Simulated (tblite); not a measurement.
Geometry relaxation, with input and output: C4H10OSSi (part 1 of 2)

System: C4H10OSSi, SMILES C=C[SiH2]OCSC.
Method: GFN2-xTB geometry optimisation, gas phase (tblite 0.8.0).

It belongs to a series of runs on one base structure; here: C replaced by Si.

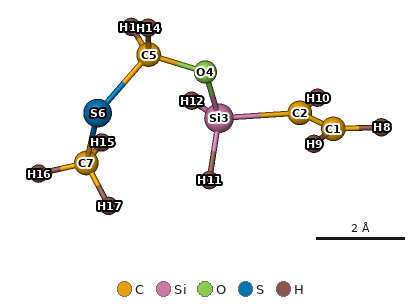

Figure 1. The input geometry (ball-and-stick view, seen at a tilt; atoms are numbered from 1 in the order of the input).

Results in brief

| quantity | value |
| --- | --- |
| outcome | converged |
| total energy | −617.7229 eV |
| hardware | 1 CPU thread, shared host |
| wall time | 0.8 s |
| peak memory | 0.18 GiB |

Input file
```
{"job": {"kind": "relax", "xc": "GFN2-xTB", "basis": "xTB"}, "charge": 0, "multiplicity": 1}
C     -2.790800     1.095100     1.020100
C     -2.429600     0.635600    -0.198200
Si    -0.602400     0.219800    -0.353500
O     -0.322500    -0.996300     0.754600
C      0.814100    -1.749500     0.600700
S      2.358600    -0.816700     0.652800
C      2.607600     0.336000    -0.696500
H     -3.842700     1.369700     1.218100
H     -2.058200     1.213800     1.830600
H     -3.122700     0.502500    -0.987300
H      0.083700     1.487300    -0.069300
H     -0.436900    -0.213100    -1.759900
H      0.806200    -2.387300    -0.302400
H      0.868100    -2.430300     1.491400
H      1.927300     0.070500    -1.515200
H      3.672000     0.279000    -1.051500
H      2.461100     1.396100    -0.345600
```

The first line tells a small driver script what to run in tblite; the rest is the geometry in Å.

Launched with:
```bash
OMP_NUM_THREADS=1 python <driver script> task.json out
```

Log
```
step      E/eV     max force
  0    -617.06106    2.614
  1    -617.24579    1.475
  2    -617.32197    0.807
  3    -617.36017    0.671
  4    -617.40192    0.429
  5    -617.42513    0.441
  6    -617.44885    0.368
  7    -617.46859    0.370
  8    -617.48713    0.331
  9    -617.50206    0.294
 10    -617.51599    0.289
 11    -617.52837    0.310
 12    -617.54025    0.266
 13    -617.55270    0.248
 14    -617.56612    0.277
 15    -617.58062    0.335
 16    -617.59425    0.278
 17    -617.60351    0.203
 18    -617.61014    0.218
 19    -617.61673    0.200
 20    -617.62286    0.204
 21    -617.62823    0.169
 22    -617.63265    0.144
 23    -617.63610    0.129
 24    -617.63889    0.131
 25    -617.64129    0.104
 26    -617.64343    0.130
 27    -617.64547    0.130
 28    -617.64737    0.099
 29    -617.64925    0.104
 30    -617.65153    0.159
 31    -617.65465    0.185
 32    -617.65838    0.159
 33    -617.66190    0.121
 34    -617.66460    0.108
 35    -617.66673    0.126
 36    -617.66893    0.132
 37    -617.67114    0.103
 38    -617.67268    0.083
 39    -617.67353    0.079
 40    -617.67420    0.064
 41    -617.67483    0.054
 42    -617.67537    0.047
 43    -617.67579    0.048
 44    -617.67611    0.047
 45    -617.67642    0.044
 46    -617.67676    0.042
 47    -617.67709    0.039
 48    -617.67745    0.054
 49    -617.67792    0.066
 50    -617.67847    0.053
 51    -617.67895    0.052
 52    -617.67925    0.050
 53    -617.67945    0.043
 54    -617.67967    0.038
 55    -617.67997    0.049
 56    -617.68020    0.036
 57    -617.68034    0.028
 58    -617.68045    0.026
 59    -617.68057    0.030
 60    -617.68073    0.036
 61    -617.68088    0.026
 62    -617.68100    0.028
 63    -617.68114    0.030
 64    -617.68136    0.052
 65    -617.68169    0.070
 66    -617.68206    0.063
 67    -617.68236    0.034
 68    -617.68258    0.034
 69    -617.68282    0.040
 70    -617.68324    0.067
 71    -617.68391    0.085
 72    -617.68421    0.104
 73    -617.68533    0.079
 74    -617.68605    0.079
 75    -617.68783    0.100
 76    -617.68838    0.086
 77    -617.68910    0.059
 78    -617.68973    0.064
 79    -617.69044    0.072
 80    -617.69153    0.110
 81    -617.69267    0.100
 82    -617.69302    0.125
 83    -617.69387    0.144
 84    -617.69487    0.050
 85    -617.69546    0.046
 86    -617.69709    0.090
 87    -617.69750    0.065
 88    -617.69885    0.067
 89    -617.70047    0.140
 90    -617.70233    0.113
 91    -617.70363    0.109
 92    -617.70551    0.167
 93    -617.70552    0.300
 94    -617.70831    0.088
 95    -617.70956    0.074
 96    -617.71088    0.099
 97    -617.71163    0.097
 98    -617.71268    0.092
 99    -617.71388    0.118
100    -617.71593    0.097
101    -617.71623    0.148
102    -617.71728    0.129
103    -617.71801    0.067
104    -617.71868    0.051
105    -617.71929    0.052
106    -617.71967    0.043
107    -617.71999    0.051
108    -617.72023    0.047
109    -617.72047    0.037
110    -617.72084    0.033
111    -617.72124    0.039
112    -617.72166    0.045
113    -617.72203    0.043
114    -617.72234    0.036
115    -617.72257    0.025
116    -617.72272    0.024
117    -617.72279    0.023
118    -617.72283    0.014
119    -617.72287    0.012
120    -617.72291    0.013
121    -617.72293    0.010
122    -617.72294    0.006
```

Trajectory as extended XYZ (Å, eV, eV/Å), 28 of the 123 frames kept, from step=0 to step=122
```
17
Properties=species:S:1:pos:R:3:forces:R:3 step=0 energy=-617.06106
C    -2.7908    1.0951    1.0201   -0.4890  -0.2020  -1.1290
C    -2.4296    0.6356   -0.1982    0.6960   0.3390   2.4970
Si   -0.6024    0.2198   -0.3535   -0.9930  -0.1300  -0.0540
O    -0.3225   -0.9963    0.7546    0.0180   0.7950  -1.2810
C     0.8141   -1.7495    0.6007   -0.2720  -0.7770   0.3730
S     2.3586   -0.8167    0.6528    1.0530  -0.3100   1.2790
C     2.6076    0.3360   -0.6965    0.4070   1.0010  -0.9440
H    -3.8427    1.3697    1.2181    0.7730  -0.1220   0.1030
H    -2.0582    1.2138    1.8306   -0.6260  -0.0630  -0.5560
H    -3.1227    0.5025   -0.9873   -0.4300   0.0230  -0.3430
H     0.0837    1.4873   -0.0693    0.1780  -0.2770   0.0440
H    -0.4369   -0.2131   -1.7599    0.2590  -0.0740   0.2480
H     0.8062   -2.3873   -0.3024   -0.1270   0.3430   0.1040
H     0.8681   -2.4303    1.4914    0.2600   0.5030  -0.5830
H     1.9273    0.0705   -1.5152    0.3650   0.3160   0.2070
H     3.6720    0.2790   -1.0515   -0.9630  -0.2640   0.3990
H     2.4611    1.3961   -0.3456   -0.1100  -1.1010  -0.3640
17
Properties=species:S:1:pos:R:3:forces:R:3 step=5 energy=-617.42513
C    -2.8285    1.1035    1.0180   -0.2980   0.0740   0.2450
C    -2.4411    0.6161   -0.1398    0.1460  -0.0310   0.0300
Si   -0.6474    0.2390   -0.3904    0.0400  -0.0560  -0.0250
O    -0.2952   -0.9621    0.6545    0.0510   0.1050   0.0370
C     0.8281   -1.7389    0.5993    0.2820  -0.0200  -0.0150
S     2.4345   -0.8277    0.7232   -0.1340  -0.0560  -0.0950
C     2.6125    0.3251   -0.6995    0.0720  -0.0200   0.0200
H    -3.8415    1.3797    1.2403   -0.2140   0.0870   0.0490
H    -2.1127    1.2157    1.8073    0.0170   0.0710   0.2750
H    -3.1179    0.5144   -0.9586   -0.3710  -0.0600  -0.2300
H     0.1019    1.4473   -0.0687    0.1270   0.0860  -0.0080
H    -0.4084   -0.2228   -1.7482    0.0790  -0.0430  -0.3050
H     0.8065   -2.3550   -0.3062    0.2890   0.1040  -0.0760
H     0.8805   -2.4037    1.4747   -0.0750   0.2080  -0.1090
H     1.9425    0.0901   -1.5182    0.0240  -0.1810   0.1190
H     3.6430    0.2455   -1.0358    0.0020  -0.1150   0.0470
H     2.4361    1.3458   -0.3632   -0.0350  -0.1520   0.0420
17
Properties=species:S:1:pos:R:3:forces:R:3 step=9 energy=-617.50206
C    -2.8776    1.1086    1.0485    0.0990  -0.0500  -0.1060
C    -2.4721    0.6112   -0.1129   -0.0600   0.1430  -0.0130
Si   -0.6587    0.2499   -0.4302   -0.1000   0.0650  -0.0070
O    -0.2544   -0.9347    0.6122   -0.0270   0.0560   0.0180
C     0.8751   -1.7113    0.5783   -0.2020   0.0120  -0.0440
S     2.4601   -0.8373    0.7412    0.1480   0.0710   0.0700
C     2.6216    0.2906   -0.6864    0.0320  -0.0430  -0.0170
H    -3.8970    1.4053    1.2640    0.1180  -0.0900  -0.0710
H    -2.1590    1.2330    1.8494   -0.2300   0.0020  -0.0310
H    -3.1641    0.5117   -0.9474    0.0590  -0.0090   0.2880
H     0.1344    1.4377   -0.0771   -0.1190   0.0030  -0.1540
H    -0.3795   -0.2304   -1.8000   -0.1270   0.1500   0.0790
H     0.8791   -2.3168   -0.3315    0.1990  -0.0140  -0.0950
H     0.8724   -2.3580    1.4574    0.0120  -0.1150   0.0270
H     1.9504    0.0494   -1.4987   -0.0330  -0.2780   0.0340
H     3.6469    0.2011   -1.0218    0.1280   0.0350  -0.0210
H     2.4155    1.3019   -0.3562    0.1020   0.0610   0.0450
17
Properties=species:S:1:pos:R:3:forces:R:3 step=14 energy=-617.56612
C    -2.9072    1.1137    1.0626   -0.0530   0.0720   0.1560
C    -2.4843    0.6364   -0.0945   -0.0750  -0.0860   0.0810
Si   -0.6870    0.2755   -0.4578    0.0990  -0.1080   0.1250
O    -0.2300   -0.9036    0.5729    0.0990  -0.1450  -0.0450
C     0.8933   -1.6888    0.5589    0.1610  -0.0060   0.0480
S     2.5028   -0.8320    0.7830   -0.1110  -0.0090   0.1290
C     2.6507    0.2492   -0.6755    0.0930   0.0100   0.0140
H    -3.9299    1.3932    1.2547   -0.1390  -0.0690  -0.0690
H    -2.2457    1.2521    1.8972    0.1660   0.0410   0.0670
H    -3.2118    0.5053   -0.8785   -0.0220   0.0020  -0.1850
H     0.1173    1.4480   -0.1441    0.0160   0.2710  -0.0540
H    -0.4120   -0.1810   -1.8224   -0.1450   0.0320  -0.1420
H     0.9927   -2.2717   -0.3681   -0.1490   0.1090   0.0870
H     0.8632   -2.3557    1.4292   -0.0300  -0.0160  -0.1510
H     1.9631   -0.0770   -1.4532    0.1650   0.0450   0.1340
H     3.6808    0.1796   -1.0197   -0.0830  -0.0150  -0.0040
H     2.4368    1.2689   -0.3557    0.0090  -0.1280  -0.1930
17
Properties=species:S:1:pos:R:3:forces:R:3 step=18 energy=-617.61014
C    -2.9337    1.1254    1.0896   -0.0350  -0.1140  -0.0230
C    -2.5008    0.6352   -0.0621    0.0320  -0.0570   0.0380
Si   -0.6945    0.2899   -0.4561   -0.0320   0.0980  -0.0510
O    -0.2017   -0.9051    0.5345   -0.0160   0.1410   0.1060
C     0.9343   -1.6722    0.5528   -0.0840  -0.0340  -0.0620
S     2.5211   -0.8187    0.8465   -0.0110   0.1150   0.0300
C     2.6886    0.2067   -0.6514    0.0050  -0.0150   0.0180
H    -3.9769    1.3652    1.2351    0.0200   0.0210   0.1140
H    -2.2816    1.2745    1.9371   -0.0390   0.0410  -0.0960
H    -3.2353    0.5036   -0.8505    0.1730  -0.0110  -0.0010
H     0.0924    1.5055   -0.2143   -0.0410   0.0230   0.0100
H    -0.4808   -0.1281   -1.8517   -0.1030   0.0060  -0.0020
H     1.0433   -2.2210   -0.3849    0.0380  -0.0560  -0.1290
H     0.8541   -2.3750    1.3843    0.0470  -0.0540   0.0460
H     2.0030   -0.1674   -1.4003    0.0000  -0.0070  -0.0640
H     3.7054    0.1598   -1.0221    0.1140  -0.1640   0.0880
H     2.4561    1.2336   -0.3973   -0.0670   0.0670  -0.0220
17
Properties=species:S:1:pos:R:3:forces:R:3 step=23 energy=-617.63610
C    -2.9565    1.1070    1.1025    0.0370   0.0510   0.0200
C    -2.4977    0.6197   -0.0388   -0.0710   0.0700  -0.0200
Si   -0.6965    0.3140   -0.4588    0.0160  -0.0480   0.0620
O    -0.1823   -0.8740    0.5341    0.0240  -0.0450  -0.0280
C     0.9399   -1.6668    0.5398    0.0060   0.0590  -0.0010
S     2.5083   -0.7875    0.8843   -0.0540  -0.0160  -0.0320
C     2.7104    0.1870   -0.6413   -0.0320  -0.0010  -0.0540
H    -3.9985    1.3506    1.2566    0.0340  -0.0600   0.0010
H    -2.3028    1.2960    1.9376    0.0030  -0.0330   0.0420
H    -3.2039    0.4927   -0.8480   -0.0300  -0.0890  -0.0320
H     0.0664    1.5470   -0.2482    0.0360   0.0260   0.0200
H    -0.5517   -0.0984   -1.8631   -0.0050  -0.0270   0.0030
H     1.0686   -2.1971   -0.4138   -0.0230   0.0960   0.0610
H     0.8603   -2.3932    1.3575   -0.0380   0.0840  -0.0780
H     2.0336   -0.2135   -1.3881    0.0510  -0.0080  -0.0440
H     3.7379    0.1048   -0.9877   -0.0480  -0.0130   0.1190
H     2.4573    1.2239   -0.4355    0.0930  -0.0470  -0.0380
17
Properties=species:S:1:pos:R:3:forces:R:3 step=27 energy=-617.64547
C    -2.9632    1.1084    1.1103   -0.0080  -0.0110  -0.0050
C    -2.5034    0.6264   -0.0327    0.0230  -0.0220  -0.0010
Si   -0.7002    0.3257   -0.4559   -0.0330   0.0700  -0.0440
O    -0.1750   -0.8615    0.5250   -0.1240   0.0180   0.0360
C     0.9465   -1.6481    0.5319   -0.0450   0.0010   0.0040
S     2.4975   -0.7730    0.8988    0.0340   0.0440   0.0440
C     2.7167    0.1691   -0.6416    0.0540  -0.0220   0.0250
H    -4.0077    1.3311    1.2694   -0.0270  -0.0320  -0.0060
H    -2.3178    1.3000    1.9515    0.0450  -0.0100  -0.0140
H    -3.2019    0.4678   -0.8449   -0.0480  -0.0020   0.0530
H     0.0601    1.5657   -0.2638    0.0330  -0.0190   0.0230
H    -0.5863   -0.0876   -1.8640    0.0340  -0.0260   0.0170
H     1.0859   -2.1624   -0.4237   -0.0090   0.0120  -0.0800
H     0.8535   -2.3862    1.3310   -0.0330  -0.0300   0.0590
H     2.0583   -0.2471   -1.3947    0.0330   0.0120  -0.0500
H     3.7518    0.0726   -0.9463    0.0740  -0.0110  -0.0260
H     2.4781    1.2112   -0.4613   -0.0030   0.0280  -0.0340
17
Properties=species:S:1:pos:R:3:forces:R:3 step=32 energy=-617.65838
C    -2.9637    1.1009    1.1165    0.0030  -0.0670   0.0320
C    -2.5081    0.6277   -0.0321   -0.0950  -0.0080   0.0100
Si   -0.7062    0.3520   -0.4580   -0.0020  -0.1050   0.0520
O    -0.2178   -0.8492    0.5334    0.1110  -0.0130  -0.0270
C     0.9166   -1.6253    0.5290   -0.0290   0.0200  -0.0180
S     2.4674   -0.7409    0.9155   -0.1300   0.0250  -0.0880
C     2.7455    0.1557   -0.6472    0.0280   0.0360  -0.0390
H    -4.0151    1.2879    1.2862    0.0550  -0.0150   0.0460
H    -2.3018    1.2952    1.9468   -0.0620   0.0530  -0.0470
H    -3.2201    0.4344   -0.8253   -0.0080   0.0440   0.0180
H     0.0762    1.5744   -0.2545    0.0160  -0.0100  -0.0020
H    -0.5977   -0.0984   -1.8514    0.0680   0.0200  -0.0560
H     1.0734   -2.1088   -0.4462   -0.0680   0.0340   0.1330
H     0.8276   -2.3793    1.3195   -0.0140   0.0520  -0.0980
H     2.1134   -0.2586   -1.4290    0.0850  -0.0420   0.1020
H     3.7937    0.0363   -0.9043   -0.0130   0.0250  -0.0210
H     2.5098    1.2080   -0.5098    0.0540  -0.0500   0.0040
17
Properties=species:S:1:pos:R:3:forces:R:3 step=36 energy=-617.66893
C    -2.9795    1.0817    1.1349   -0.0070   0.0190   0.0010
C    -2.5263    0.6242   -0.0197    0.0220  -0.0280  -0.0080
Si   -0.7211    0.3699   -0.4636   -0.0450   0.0320  -0.0560
O    -0.2327   -0.8273    0.5257   -0.0890   0.0180   0.0340
C     0.9008   -1.5926    0.5183    0.0290   0.0180   0.0000
S     2.4305   -0.6994    0.9338    0.0880   0.0460   0.0370
C     2.7888    0.1328   -0.6482    0.0030  -0.0180   0.0220
H    -4.0314    1.2436    1.3138   -0.0220  -0.0150   0.0570
H    -2.3183    1.3123    1.9520    0.0240   0.0300   0.0430
H    -3.2502    0.4126   -0.7947   -0.0080   0.0070  -0.0670
H     0.0834    1.5850   -0.2691   -0.0600  -0.0600  -0.0110
H    -0.6098   -0.0857   -1.8594    0.0470   0.0460   0.0050
H     1.0775   -2.0454   -0.4604   -0.0560  -0.0950  -0.0730
H     0.8009   -2.3677    1.2811    0.0260  -0.0160   0.0250
H     2.1854   -0.3157   -1.4282   -0.0110  -0.0420  -0.0280
H     3.8428   -0.0038   -0.8679    0.0110   0.0250   0.0330
H     2.5522    1.1874   -0.5594    0.0450   0.0330  -0.0150
17
Properties=species:S:1:pos:R:3:forces:R:3 step=41 energy=-617.67483
C    -2.9823    1.0740    1.1424    0.0010   0.0040  -0.0030
C    -2.5387    0.6194   -0.0188   -0.0390   0.0350  -0.0020
Si   -0.7351    0.3748   -0.4699   -0.0260  -0.0240   0.0260
O    -0.2576   -0.8192    0.5318    0.0320  -0.0310  -0.0200
C     0.8850   -1.5759    0.5132   -0.0030  -0.0230  -0.0070
S     2.4127   -0.6719    0.9385   -0.0270  -0.0320  -0.0340
C     2.8111    0.1268   -0.6512    0.0040   0.0040  -0.0050
H    -4.0346    1.2141    1.3447    0.0210  -0.0010   0.0070
H    -2.3126    1.3228    1.9507   -0.0120  -0.0240  -0.0340
H    -3.2636    0.4032   -0.7948    0.0050   0.0020   0.0330
H     0.0771    1.5763   -0.2681   -0.0130   0.0470   0.0030
H    -0.5944   -0.0750   -1.8619    0.0100   0.0150  -0.0360
H     1.0489   -2.0318   -0.4706    0.0080   0.0140   0.0310
H     0.7948   -2.3587    1.2712    0.0210   0.0280   0.0230
H     2.2254   -0.3389   -1.4369    0.0200   0.0070   0.0140
H     3.8704   -0.0153   -0.8399    0.0110  -0.0130   0.0200
H     2.5863    1.1871   -0.5913   -0.0110  -0.0080  -0.0160
17
Properties=species:S:1:pos:R:3:forces:R:3 step=45 energy=-617.67642
C    -2.9884    1.0739    1.1469    0.0010  -0.0180   0.0020
C    -2.5473    0.6242   -0.0164    0.0180  -0.0220  -0.0080
Si   -0.7439    0.3775   -0.4719    0.0180   0.0260  -0.0190
O    -0.2606   -0.8184    0.5251   -0.0270   0.0050  -0.0140
C     0.8832   -1.5719    0.5093    0.0030   0.0120   0.0070
S     2.4059   -0.6669    0.9398    0.0250   0.0250  -0.0050
C     2.8239    0.1202   -0.6504    0.0040  -0.0080   0.0000
H    -4.0397    1.2022    1.3581   -0.0060   0.0160  -0.0040
H    -2.3160    1.3237    1.9504    0.0190   0.0000   0.0100
H    -3.2727    0.3985   -0.7870   -0.0300   0.0060  -0.0080
H     0.0653    1.5850   -0.2743   -0.0270   0.0060   0.0140
H    -0.5945   -0.0609   -1.8700   -0.0120   0.0120   0.0200
H     1.0499   -2.0219   -0.4748    0.0150  -0.0410   0.0060
H     0.7978   -2.3513    1.2707   -0.0090  -0.0030   0.0030
H     2.2466   -0.3566   -1.4349    0.0220   0.0030  -0.0220
H     3.8860   -0.0266   -0.8218   -0.0070   0.0020   0.0070
H     2.5975    1.1813   -0.6099   -0.0070  -0.0210   0.0090
17
Properties=species:S:1:pos:R:3:forces:R:3 step=50 energy=-617.67847
C    -2.9932    1.0643    1.1547    0.0120   0.0170  -0.0040
C    -2.5599    0.6206   -0.0148   -0.0320  -0.0060   0.0150
Si   -0.7547    0.3910   -0.4782   -0.0450  -0.0130   0.0180
O    -0.2724   -0.8162    0.5068    0.0460   0.0080  -0.0120
C     0.8783   -1.5611    0.5053    0.0090  -0.0150  -0.0060
S     2.3969   -0.6484    0.9422   -0.0450  -0.0200   0.0190
C     2.8465    0.1059   -0.6525   -0.0030  -0.0010  -0.0120
H    -4.0440    1.1888    1.3759    0.0340   0.0010  -0.0070
H    -2.3128    1.3229    1.9503   -0.0120  -0.0220  -0.0090
H    -3.2967    0.3935   -0.7760    0.0330  -0.0020   0.0040
H     0.0360    1.6077   -0.2733    0.0120   0.0060   0.0320
H    -0.6027   -0.0336   -1.8766   -0.0040  -0.0020  -0.0360
H     1.0563   -2.0232   -0.4724    0.0040   0.0080   0.0130
H     0.7952   -2.3381    1.2701   -0.0350   0.0200   0.0160
H     2.2944   -0.3848   -1.4458    0.0010  -0.0280  -0.0140
H     3.9124   -0.0421   -0.7901    0.0240   0.0240  -0.0150
H     2.6133    1.1651   -0.6366    0.0010   0.0250  -0.0010
17
Properties=species:S:1:pos:R:3:forces:R:3 step=54 energy=-617.67967
C    -2.9907    1.0648    1.1542   -0.0060  -0.0010   0.0010
C    -2.5646    0.6166   -0.0153    0.0270   0.0060  -0.0080
Si   -0.7600    0.3910   -0.4806    0.0310   0.0000  -0.0220
O    -0.2688   -0.8175    0.4968   -0.0130   0.0040   0.0000
C     0.8794   -1.5647    0.5059   -0.0070   0.0010   0.0080
S     2.3949   -0.6511    0.9403    0.0300   0.0170  -0.0150
C     2.8479    0.1051   -0.6557    0.0020   0.0070   0.0080
H    -4.0390    1.1956    1.3767   -0.0180   0.0090   0.0120
H    -2.3080    1.3154    1.9491    0.0120  -0.0090   0.0100
H    -3.3018    0.3970   -0.7769    0.0020  -0.0140  -0.0100
H     0.0248    1.6118   -0.2609   -0.0060  -0.0250   0.0140
H    -0.6001   -0.0252   -1.8829   -0.0150   0.0170   0.0010
H     1.0602   -2.0385   -0.4649   -0.0020  -0.0010  -0.0080
H     0.7905   -2.3300    1.2815   -0.0250  -0.0040   0.0080
H     2.3020   -0.3890   -1.4528    0.0140  -0.0010   0.0240
H     3.9166   -0.0337   -0.7901   -0.0190   0.0100   0.0010
H     2.6098    1.1643   -0.6355   -0.0070  -0.0150  -0.0230
17
Properties=species:S:1:pos:R:3:forces:R:3 step=59 energy=-617.68057
C    -2.9930    1.0600    1.1587    0.0070  -0.0070  -0.0020
C    -2.5700    0.6146   -0.0138   -0.0100   0.0010   0.0020
Si   -0.7656    0.3979   -0.4877   -0.0250   0.0100   0.0110
O    -0.2733   -0.8139    0.4832   -0.0080  -0.0040   0.0020
C     0.8756   -1.5587    0.5048    0.0090   0.0090  -0.0010
S     2.3904   -0.6391    0.9422   -0.0140  -0.0110   0.0020
C     2.8620    0.0976   -0.6567   -0.0050  -0.0060   0.0010
H    -4.0408    1.1899    1.3895    0.0220  -0.0070  -0.0080
H    -2.3048    1.3088    1.9505   -0.0090  -0.0030  -0.0090
H    -3.3097    0.3896   -0.7724    0.0130   0.0050   0.0070
H     0.0088    1.6194   -0.2506    0.0290   0.0030   0.0050
H    -0.6115   -0.0021   -1.8937   -0.0010   0.0070  -0.0130
H     1.0641   -2.0381   -0.4622   -0.0020   0.0020   0.0050
H     0.7764   -2.3191    1.2845    0.0170   0.0040   0.0010
H     2.3352   -0.4141   -1.4544   -0.0100  -0.0170  -0.0020
H     3.9330   -0.0351   -0.7724    0.0090   0.0090   0.0070
H     2.6161    1.1545   -0.6606   -0.0210   0.0060  -0.0070
```

Hardware used: one thread of Arm Neoverse V2. The machine was shared with other jobs.
